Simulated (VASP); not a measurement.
# CdTe: structure and properties in VASP, part 2 of 3

Aim: relax CdTe, then compute properties on the relaxed cell. The start is a cell from a database of measured crystal structures.

VASP 6.6.1; LDA; plane waves and PAW (Cd, Te).

So far, gap on the k-mesh (eV): step 2 (relaxing cell and atoms (LDA)) 0.645. The relaxed cell has a = 6.410 Å (conventional setting).

The database entry behind the starting cell differs from later determinations by our own check (an axis about 1.1 % short against later determinations), so it need not match the best structure at ambient conditions.

### Step 4. Band structure (LDA)

Levels along the symmetry lines show where the bands peak and cross; KPOINTS_OPT computes them in the converged potential.

INCAR reads:

```
SYSTEM = CdTe
PREC = Accurate
ENCUT = 400
EDIFF = 1E-06
NELM = 100
ISMEAR = 0
SIGMA = 0.05
LREAL = .FALSE.
ALGO = Normal
GGA = CA
NBANDS = 21
LORBIT = 11
LWAVE = .FALSE.
LCHARG = .FALSE.
KPAR = 2
```

POSCAR reads:

```
CdTe
1.0
    0.0000000000      3.2050000000      3.2050000000
    3.2050000000      0.0000000000      3.2050000000
    3.2050000000      3.2050000000      0.0000000000
Cd Te
1 1
Direct
    0.0000000000      0.0000000000      0.0000000000
    0.2500000000      0.2500000000      0.2500000000
```

KPOINTS reads:

```
Automatic mesh
0
Gamma
5 5 5
0 0 0
```

KPOINTS_OPT reads:

```
Line mode
16
Line-mode
Reciprocal
  0.00000000   0.00000000   0.00000000 GAMMA
  0.50000000   0.00000000   0.50000000 X

  0.50000000   0.00000000   0.50000000 X
  0.50000000   0.25000000   0.75000000 W

  0.50000000   0.25000000   0.75000000 W
  0.37500000   0.37500000   0.75000000 K

  0.37500000   0.37500000   0.75000000 K
  0.00000000   0.00000000   0.00000000 GAMMA

  0.00000000   0.00000000   0.00000000 GAMMA
  0.50000000   0.50000000   0.50000000 L

  0.50000000   0.50000000   0.50000000 L
  0.62500000   0.25000000   0.62500000 U

  0.62500000   0.25000000   0.62500000 U
  0.50000000   0.25000000   0.75000000 W

  0.50000000   0.25000000   0.75000000 W
  0.50000000   0.50000000   0.50000000 L

  0.50000000   0.50000000   0.50000000 L
  0.37500000   0.37500000   0.75000000 K

  0.62500000   0.25000000   0.62500000 U
  0.50000000   0.00000000   0.50000000 X
```

Potentials, in the order of the species: Cd and Te (LDA family, release 64).

Run with:

```bash
$ mpirun -np 2 vasp_std
```

The log of the run:

```text
[... set-up lines as in an earlier step ...]
 entering main loop
       N       E                     dE             d eps       ncg     rms          rms(c)
DAV:   1     0.895208091760E+02    0.89521E+02   -0.71072E+03   444   0.600E+02
DAV:   2    -0.296068406844E+01   -0.92481E+02   -0.87435E+02   470   0.181E+02
DAV:   3    -0.624415358824E+01   -0.32835E+01   -0.32694E+01   490   0.348E+01
DAV:   4    -0.627614965384E+01   -0.31996E-01   -0.31993E-01   541   0.307E+00
DAV:   5    -0.627633308306E+01   -0.18343E-03   -0.18343E-03   529   0.185E-01    0.605E+00
DAV:   6    -0.605322768620E+01    0.22311E+00   -0.26406E-01   507   0.594E+00    0.478E+00
DAV:   7    -0.602955235665E+01    0.23675E-01   -0.80362E-02   508   0.162E+00    0.177E+00
DAV:   8    -0.602765492564E+01    0.18974E-02   -0.10564E-02   480   0.948E-01    0.357E-01
DAV:   9    -0.602743420888E+01    0.22072E-03   -0.81408E-04   516   0.272E-01    0.903E-02
DAV:  10    -0.602742488257E+01    0.93263E-05   -0.77473E-05   498   0.813E-02    0.498E-02
DAV:  11    -0.602742793265E+01   -0.30501E-05   -0.20030E-05   508   0.327E-02    0.288E-02
DAV:  12    -0.602742742039E+01    0.51226E-06   -0.11617E-06   414   0.105E-02
   1 F= -.60274274E+01 E0= -.60274274E+01  d E =-.258223E-19
 Start KPOINTS_OPT (optional k-point list driver)
k-point batch [1-10\160]
       N       E                     dE             ncg
DAV:   1     0.372390419129E+03   -0.94826E+03      428
DAV:   2    -0.625271152923E+03   -0.99766E+03      485
DAV:   3    -0.664026391913E+03   -0.38755E+02      475
DAV:   4    -0.664352166077E+03   -0.32577E+00      532
DAV:   5    -0.664356326281E+03   -0.41602E-02      500
DAV:   6    -0.664356442676E+03   -0.11640E-03      542
DAV:   7    -0.664356445859E+03   -0.31829E-05      465
DAV:   8    -0.664356445953E+03   -0.94223E-07      353
[...]
k-point batch [151-160\160]
       N       E                     dE             ncg
DAV:   1     0.186882021270E+03   -0.50150E+04      444
DAV:   2    -0.719999143661E+03   -0.90688E+03      470
DAV:   3    -0.753224847357E+03   -0.33226E+02      523
DAV:   4    -0.753554352325E+03   -0.32950E+00      570
DAV:   5    -0.753555243245E+03   -0.89092E-03      547
DAV:   6    -0.753555253308E+03   -0.10063E-04      549
DAV:   7    -0.753555253422E+03   -0.11435E-06      483
```

The job ended after 30 s (2 MPI ranks of AMD EPYC 7R43, shared host; peak memory 0.28 GiB; 58 s of CPU time).

OUTCAR, selected parts (step 4):

```text
The static configuration has the point symmetry T_d .

 Found     10 irreducible k-points:

   k-points           NKPTS =     10   k-points in BZ     NKDIM =     10   number of bands    NBANDS=     21

   NELECT =      18.0000    total number of electrons

 E-fermi :   2.7847

 k-point     1 :       0.0000    0.0000    0.0000
  band No.  band energies     occupation
    ...
      5      -5.6565      2.00000
      6      -5.6565      2.00000
      7       2.4773      2.00000
      8       2.4773      2.00000
      9       2.4773      2.00000
     10       3.1224      0.00000
     11       6.9458      0.00000
     12       6.9458      0.00000
     13       6.9458      0.00000
     14       9.7309      0.00000
    ...

 k-point     2 :       0.2000    0.0000    0.0000
  band No.  band energies     occupation
    ...
      5      -5.6576      2.00000
      6      -5.6576      2.00000
      7       0.2015      2.00000
      8       2.1418      2.00000
      9       2.1418      2.00000
     10       4.3310      0.00000
     11       7.2953      0.00000
     12       7.4025      0.00000
     13       7.4025      0.00000
     14      10.7199      0.00000
    ...

  Total       -0.0027873     -0.0027873     -0.0027873     -0.0000000      0.0000000     -0.0000000
  in kB       -0.0678233     -0.0678233     -0.0678233     -0.0000000      0.0000000     -0.0000000
  external PRESSURE =      -0.0678233 kB  Pullay stress =       0.0000000 kB

  FREE ENERGIE OF THE ION-ELECTRON SYSTEM (eV)
  ---------------------------------------------------
  free  energy   TOTEN  =        -6.0274274204 eV

  energy  without entropy=       -6.0274274204  energy(sigma->0) =       -6.02742742

[... 9 parts as in an earlier step ...]

[... 5 further parts left out ...]
```

Spin-orbit coupling is off here; with elements this heavy it splits and shifts levels by tenths of an eV or more.

This step gave:

| Quantity | Value |
| --- | --- |
| bands | 21 |
| Fermi energy | 2.785 eV |
| pressure | -0.006782 GPa |
| least gap on mesh and path | 0.6448 eV |
| least direct gap on mesh and path | 0.645 eV |

The electronic bands at the labelled points (eV, zero at the valence-band top; v1 is the highest filled band, c1 the lowest empty one):

| point | v4 | v3 | v2 | v1 | c1 | c2 | c3 | c4 |
| --- | --- | --- | --- | --- | --- | --- | --- | --- |
| Γ | -8.13 | 0.00 | 0.00 | 0.00 | 0.65 | 4.47 | 4.47 | 4.47 |
| X | -7.61 | -4.55 | -2.01 | -2.01 | 2.36 | 2.53 | 8.82 | 9.15 |
| W | -7.52 | -4.43 | -2.50 | -2.39 | 4.27 | 4.54 | 5.45 | 6.13 |
| K | -7.56 | -4.45 | -2.76 | -1.67 | 2.73 | 4.44 | 7.25 | 7.43 |
| Γ | -8.13 | 0.00 | 0.00 | 0.00 | 0.65 | 4.47 | 4.47 | 4.47 |
| L | -7.76 | -4.70 | -0.84 | -0.84 | 1.68 | 5.07 | 5.07 | 6.87 |
| U | -7.56 | -4.45 | -2.76 | -1.67 | 2.73 | 4.44 | 7.25 | 7.43 |
| W | -7.52 | -4.43 | -2.50 | -2.39 | 4.27 | 4.54 | 5.45 | 6.13 |
| L | -7.76 | -4.70 | -0.84 | -0.84 | 1.68 | 5.07 | 5.07 | 6.87 |
| K | -7.56 | -4.45 | -2.76 | -1.67 | 2.73 | 4.44 | 7.25 | 7.43 |
| jump to U | -7.56 | -4.45 | -2.76 | -1.67 | 2.73 | 4.44 | 7.25 | 7.43 |
| X | -7.61 | -4.55 | -2.01 | -2.01 | 2.36 | 2.53 | 8.82 | 9.15 |

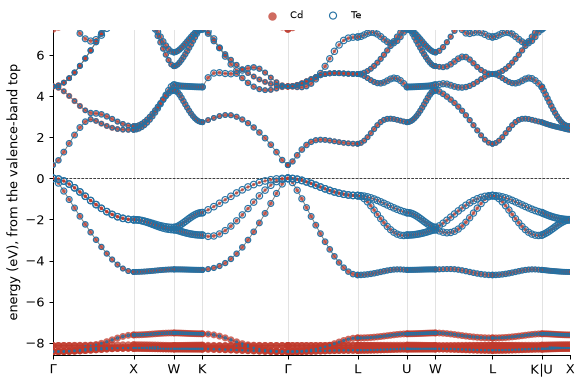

Electronic bands along the path; dots are coloured as in the legend, and their area grows with the weight.

The path finds the gap of the mesh within 0.02 eV, so the mesh comes close to both band edges.

### Step 5. Density of states (LDA)

Here the states are counted by energy and projected on the atoms. The mesh is finer than in the run before.

INCAR, as its differences from that of step 4:

```diff
@@ -5,3 +5,3 @@
 NELM = 100
-ISMEAR = 0
+ISMEAR = -5
 SIGMA = 0.05
@@ -15 +15,2 @@
 KPAR = 2
+NEDOS = 2001
```

POSCAR is that of step 4.

KPOINTS reads:

```
Automatic mesh
0
Gamma
8 8 8
0 0 0
```

Run with:

```bash
$ mpirun -np 2 vasp_std
```

The log of the run:

```text
[... set-up lines as in an earlier step ...]
 entering main loop
       N       E                     dE             d eps       ncg     rms          rms(c)
DAV:   1     0.957860857362E+02    0.95786E+02   -0.69578E+03  1226   0.602E+02
DAV:   2    -0.263019980183E+01   -0.98416E+02   -0.93580E+02  1409   0.185E+02
DAV:   3    -0.625791087674E+01   -0.36277E+01   -0.36125E+01  1461   0.363E+01
DAV:   4    -0.629184338519E+01   -0.33933E-01   -0.33929E-01  1597   0.320E+00
DAV:   5    -0.629197059785E+01   -0.12721E-03   -0.12721E-03  1490   0.167E-01    0.608E+00
DAV:   6    -0.607380291119E+01    0.21817E+00   -0.25911E-01  1409   0.591E+00    0.481E+00
DAV:   7    -0.605114327172E+01    0.22660E-01   -0.78264E-02  1439   0.159E+00    0.177E+00
DAV:   8    -0.604925837840E+01    0.18849E-02   -0.10265E-02  1378   0.941E-01    0.351E-01
DAV:   9    -0.604903424554E+01    0.22413E-03   -0.78196E-04  1471   0.267E-01    0.873E-02
DAV:  10    -0.604902581678E+01    0.84288E-05   -0.74412E-05  1411   0.764E-02    0.479E-02
DAV:  11    -0.604902891519E+01   -0.30984E-05   -0.19993E-05  1391   0.328E-02    0.303E-02
DAV:  12    -0.604902829817E+01    0.61702E-06   -0.13116E-06  1298   0.108E-02
   1 F= -.60490283E+01 E0= -.60490283E+01  d E =0.000000E+00
```

The job ended after 9.4 s (2 MPI ranks; peak memory 0.25 GiB; 18 s of CPU time).

OUTCAR, selected parts (step 5):

```text
   k-points           NKPTS =     29   k-points in BZ     NKDIM =     29   number of bands    NBANDS=     21

   NELECT =      18.0000    total number of electrons

 E-fermi :   2.4697

 k-point     1 :       0.0000    0.0000    0.0000
  band No.  band energies     occupation
    ...
      5      -5.6535      2.00000
      6      -5.6535      2.00000
      7       2.4665      2.00000
      8       2.4665      2.00000
      9       2.4665      2.00000
     10       3.1185      0.00000
     11       6.9437      0.00000
     12       6.9437      0.00000
     13       6.9437      0.00000
     14       9.7289      0.00000
    ...

  Total       -0.0320245     -0.0320245     -0.0320245      0.0000000      0.0000000      0.0000000
  in kB       -0.7792541     -0.7792541     -0.7792541      0.0000000      0.0000000      0.0000000
  external PRESSURE =      -0.7792541 kB  Pullay stress =       0.0000000 kB

 POSITION                                       TOTAL-FORCE (eV/Angst)
 -----------------------------------------------------------------------------------
      0.00000      0.00000      0.00000        -0.000000     -0.000000     -0.000000
      1.60250      1.60250      1.60250         0.000000      0.000000      0.000000
 -----------------------------------------------------------------------------------
    total drift:                                0.000001      0.000001      0.000000

  FREE ENERGIE OF THE ION-ELECTRON SYSTEM (eV)
  ---------------------------------------------------
  free  energy   TOTEN  =        -6.0490282982 eV

  energy  without entropy=       -6.0490282982  energy(sigma->0) =       -6.04902830

[... 6 parts as in an earlier step ...]

[... 10 further parts left out ...]
```

This step gave:

| Property | Result |
| --- | --- |
| irreducible k-points | 29 |
| free energy (TOTEN) | -6.049 eV |
| Fermi energy | 2.470 eV |
| pressure | -0.07793 GPa |
| gap on the k-mesh | 0.6520 eV |
| least direct gap on the k-mesh | 0.6520 eV |

The density of states has structure finer than the step of the table below, so its rows give means over 2 eV, whole bins alone (the curve runs from -12.0 to 8.60 eV). Peaks (eV: height): total -10.9: 9.11, -8.3: 37.4, -8.1: 41.5, -4.4: 6.28; Te p -8.3: 0.600, -4.4: 1.41, -1.2: 0.845, 6.8: 0.325; Cd s -4.4: 1.48, 2.9: 0.366; Cd d -8.3: 34.2, -8.1: 39.2; Te s -10.9: 5.24.

States under -12.0 eV and over 8.6 eV are left out. Density of states against energy, zero at the valence-band top; means over each step; values in states/eV/cell:

| energy (eV) | total | Te p | Cd s | Cd d | Te s |
| --- | --- | --- | --- | --- | --- |
| -10 | 0.584 | 4.1e-5 | 0.00491 | 0.0748 | 0.336 |
| -8 | 5.00 | 0.0413 | 0.00919 | 4.54 | 0.0677 |
| -6 | 0 | 0 | 0 | 0 | 0 |
| -4 | 0.880 | 0.198 | 0.183 | 0.0258 | 0.0229 |
| -2 | 1.69 | 0.604 | 0.0321 | 0.0659 | 0.0127 |
| 0 | 0.430 | 0.188 | 0.00190 | 0.0254 | 8.2e-4 |
| 2 | 0.632 | 0.0790 | 0.113 | 0.0117 | 0.0418 |
| 4 | 1.41 | 0.161 | 0.113 | 0.0352 | 0.0304 |
| 6 | 1.54 | 0.164 | 0.0168 | 0.0406 | 0.0188 |

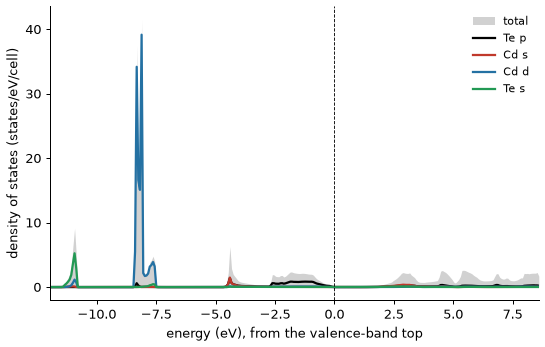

Density of states against energy.

The gap on this mesh is 0.65 eV. In the top eV of the valence band the largest shares in the PAW spheres are Te p 44 % and Cd d 6 %. The rest lies in smaller channels or between the spheres.

### Step 6. Zone-centre phonons (LDA)

Zone-centre modes test whether the atoms sit at a minimum within this cell. IBRION = 8 takes the force constants from linear response, which needs tightly converged orbitals.

INCAR reads:

```
SYSTEM = CdTe
PREC = Accurate
ENCUT = 400
EDIFF = 1E-08
NELM = 100
ISMEAR = 0
SIGMA = 0.05
LREAL = .FALSE.
ALGO = Normal
GGA = CA
NBANDS = 15
LORBIT = 11
LWAVE = .FALSE.
LCHARG = .FALSE.
KPAR = 2
IBRION = 8
ISIF = 2
```

POSCAR is that of step 5.

KPOINTS reads:

```
Automatic mesh
0
Gamma
5 5 5
0 0 0
```

Run with:

```bash
$ mpirun -np 2 vasp_std
```

The log of the run:

```text
[... set-up lines as in an earlier step ...]
 entering main loop
       N       E                     dE             d eps       ncg     rms          rms(c)
[... 11 cycles as in an earlier step ...]
DAV:  12    -0.602742745581E+01    0.92417E-06   -0.21046E-06   335   0.141E-02    0.156E-02
DAV:  13    -0.602742739234E+01    0.63463E-07   -0.68730E-07   356   0.427E-03    0.334E-03
DAV:  14    -0.602742738585E+01    0.64952E-08   -0.47662E-08   398   0.239E-03
   1 F= -.60274274E+01 E0= -.60274274E+01  d E =-.911617E-12
 Linear response reoptimize wavefunctions to high precision
DAV:   1    -0.602742738378E+01    0.20650E-08   -0.66862E-09   307   0.831E-04
DAV:   2    -0.602742738381E+01   -0.28649E-10   -0.34631E-10   213   0.125E-04
 Linear response DOF=           2
 Linear response progress:
  Degree of freedom:   1/  2
       N       E                     dE             d eps       ncg     rms          rms(c)
RMM:   1    -0.432091634722E+00   -0.43209E+00   -0.22356E-01  1335   0.329E+00
RMM:   2    -0.432138248481E+00   -0.46614E-04   -0.21637E-03  1217   0.352E-01    0.103E-01
RMM:   3    -0.431798899672E+00    0.33935E-03   -0.36119E-05  1343   0.453E-02    0.598E-02
RMM:   4    -0.431414639321E+00    0.38426E-03   -0.20639E-05  1212   0.294E-02    0.753E-03
RMM:   5    -0.431416398069E+00   -0.17587E-05   -0.52625E-07  1410   0.570E-03    0.345E-03
RMM:   6    -0.431438692182E+00   -0.22294E-04   -0.15604E-07  1346   0.295E-03    0.568E-04
RMM:   7    -0.431439082149E+00   -0.38997E-06    0.48411E-08  1399   0.583E-04    0.291E-04
RMM:   8    -0.431441256973E+00   -0.21748E-05    0.25382E-09  1378   0.255E-04    0.464E-05
RMM:   9    -0.431440875751E+00    0.38122E-06    0.66755E-10  1433   0.765E-05    0.123E-05
RMM:  10    -0.431440967621E+00   -0.91871E-07   -0.90519E-09  1398   0.522E-05    0.322E-06
RMM:  11    -0.431440943103E+00    0.24518E-07   -0.12038E-08  1472   0.332E-05    0.827E-07
RMM:  12    -0.431440932470E+00    0.10633E-07   -0.11131E-10  1145   0.295E-05    0.393E-07
RMM:  13    -0.431440941290E+00   -0.88203E-08   -0.30765E-09   868   0.290E-05    0.976E-08
 first order change of Fermi-energy  -0.71833E-04
 force on displaced ion       1 direction 1 :  -4.986   0.000   0.000
 Linear response progress:
  Degree of freedom:   2/  2
       N       E                     dE             d eps       ncg     rms          rms(c)
RMM:   1    -0.490434615535E-01   -0.49043E-01    0.70776E-02  1918   0.102E+00
RMM:   2    -0.493846516401E-01   -0.34119E-03   -0.18795E-03  1270   0.276E-01    0.113E-01
RMM:   3    -0.494521285817E-01   -0.67477E-04   -0.67054E-05  1287   0.611E-02    0.645E-02
RMM:   4    -0.495907840972E-01   -0.13866E-03   -0.11282E-05  1291   0.329E-02    0.600E-03
RMM:   5    -0.495993388829E-01   -0.85548E-05    0.31340E-06  1334   0.574E-03    0.242E-03
RMM:   6    -0.495972452837E-01    0.20936E-05    0.19670E-07  1348   0.159E-03    0.121E-03
RMM:   7    -0.495947572102E-01    0.24881E-05   -0.35729E-07  1335   0.504E-04    0.413E-04
RMM:   8    -0.495950594030E-01   -0.30219E-06   -0.72997E-08  1361   0.186E-04    0.778E-05
RMM:   9    -0.495950667795E-01   -0.73764E-08    0.18942E-08  1377   0.422E-05    0.882E-06
 first order change of Fermi-energy   0.34211E-03
 force on displaced ion       2 direction 1 :  -4.943  -0.000  -0.000
 Linear response finished
```

Elapsed: 24 s, on 2 MPI ranks; peak memory 0.33 GiB.

OUTCAR, selected parts (step 6):

```text
   NELECT =      18.0000    total number of electrons

  Total       -0.0015662     -0.0015662     -0.0015662      0.0000000      0.0000000      0.0000000
  in kB       -0.0381101     -0.0381101     -0.0381101      0.0000000      0.0000000      0.0000000
  external PRESSURE =      -0.0381101 kB  Pullay stress =       0.0000000 kB

 POSITION                                       TOTAL-FORCE (eV/Angst)
 -----------------------------------------------------------------------------------
      0.00000      0.00000      0.00000         0.000000     -0.000000     -0.000000
      1.60250      1.60250      1.60250        -0.000000      0.000000      0.000000
 -----------------------------------------------------------------------------------
    total drift:                                0.000001      0.000001      0.000000

 Eigenvectors and eigenvalues of the dynamical matrix
 ----------------------------------------------------

   1 f  =    4.506422 THz    28.314686 2PiTHz  150.318066 cm-1    18.637057 meV
             X         Y         Z           dx          dy          dz
      0.000000  0.000000  0.000000     0.730593   -0.000000    0.000000
      1.602500  1.602500  1.602500    -0.682813    0.000000    0.000000

   2 f  =    4.506422 THz    28.314686 2PiTHz  150.318066 cm-1    18.637057 meV
             X         Y         Z           dx          dy          dz
      0.000000  0.000000  0.000000     0.000000    0.730593   -0.000000
      1.602500  1.602500  1.602500    -0.000000   -0.682813    0.000000

   3 f  =    4.506422 THz    28.314686 2PiTHz  150.318066 cm-1    18.637057 meV
             X         Y         Z           dx          dy          dz
      0.000000  0.000000  0.000000    -0.000000    0.000000    0.730593
      1.602500  1.602500  1.602500    -0.000000   -0.000000   -0.682813

   4 f/i=    0.009595 THz     0.060286 2PiTHz    0.320046 cm-1     0.039681 meV
             X         Y         Z           dx          dy          dz
      0.000000  0.000000  0.000000    -0.579140    0.087941    0.350850
      1.602500  1.602500  1.602500    -0.619667    0.094095    0.375401

   5 f/i=    0.009595 THz     0.060286 2PiTHz    0.320046 cm-1     0.039681 meV
             X         Y         Z           dx          dy          dz
      0.000000  0.000000  0.000000     0.060440   -0.629483    0.257548
      1.602500  1.602500  1.602500     0.064669   -0.673532    0.275570

   6 f/i=    0.009595 THz     0.060286 2PiTHz    0.320046 cm-1     0.039681 meV
             X         Y         Z           dx          dy          dz
      0.000000  0.000000  0.000000    -0.356618   -0.249500   -0.526124
      1.602500  1.602500  1.602500    -0.381573   -0.266959   -0.562940

 ELASTIC MODULI CONTR FROM IONIC RELAXATION (kBar)
 Direction    XX          YY          ZZ          XY          YZ          ZX
 --------------------------------------------------------------------------------
 XX          -0.0000      0.0000      0.0000     -0.0000      0.0000     -0.0000
 YY           0.0000     -0.0000     -0.0000     -0.0000     -0.0000      0.0000
 ZZ           0.0000     -0.0000     -0.0000      0.0000     -0.0000     -0.0000
 XY          -0.0000     -0.0000      0.0000   -203.0081      0.0000      0.0000
 YZ           0.0000     -0.0000     -0.0000      0.0000   -203.0081      0.0000
 ZX          -0.0000      0.0000     -0.0000      0.0000      0.0000   -203.0081
 --------------------------------------------------------------------------------

[... 8 parts as in an earlier step ...]

[... 3 further parts left out ...]
```

Energies printed during the response cycles are not total energies of the cell.

Numbers from this step:

```
bands                          : 15
irreducible k-points           : 10
pressure of the cell           : -0.003811 GPa
largest force of the cell      : 0 eV/Å
Fermi energy                   : 2.704 eV
gap on the k-mesh              : 0.645 eV
least direct gap on the k-mesh : 0.645 eV
```

Transverse limit, no LO-TO splitting. The modes at Γ (shares of kinetic energy by element, %):

| mode | frequency (cm⁻¹) | symmetry | Cd % | Te % |
| --- | --- | --- | --- | --- |
| 1 | -0.3 | acoustic | 47 | 53 |
| 2 | -0.3 | acoustic | 47 | 53 |
| 3 | -0.3 | acoustic | 47 | 53 |
| 4 | 150.3 | T2 | 53 | 47 |
| 5 | 150.3 | T2 | 53 | 47 |
| 6 | 150.3 | T2 | 53 | 47 |

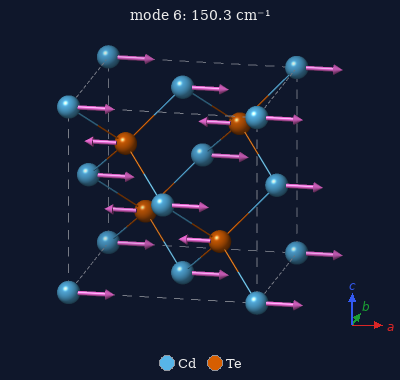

Displacement patterns of mode 6 at Γ; arrows are exaggerated. Bonds to atoms that aren't drawn are left out. Some periodic images of atoms are drawn too.

The three acoustic modes lie within 0.3 cm⁻¹ of zero, and all others are real. By the characters of their eigenvectors the optical modes sort into (cm⁻¹) Raman active: T2 150; infrared active: T2 150.

[end of part 2 of 3]

[Lines on the potential files, build, host, timing and source positions are cut from VASP's logs without a mark.]

[Logs are printed without paths, hosts, clocks, repeated set-up lines and the standing remarks that a program may print on its own settings, such as how far it seeks lower states.]

[Hosts, paths, dates, database ids (printed as entryN), source tags and the programs' standing remarks are cut or masked in the printed files.]

[A measured line is paired with the nearest computed mode of its activity, which favours agreement.]

[In band tables of VASP the shares of atoms and orbitals are scaled to a sum of 1 inside the atoms' spheres.]
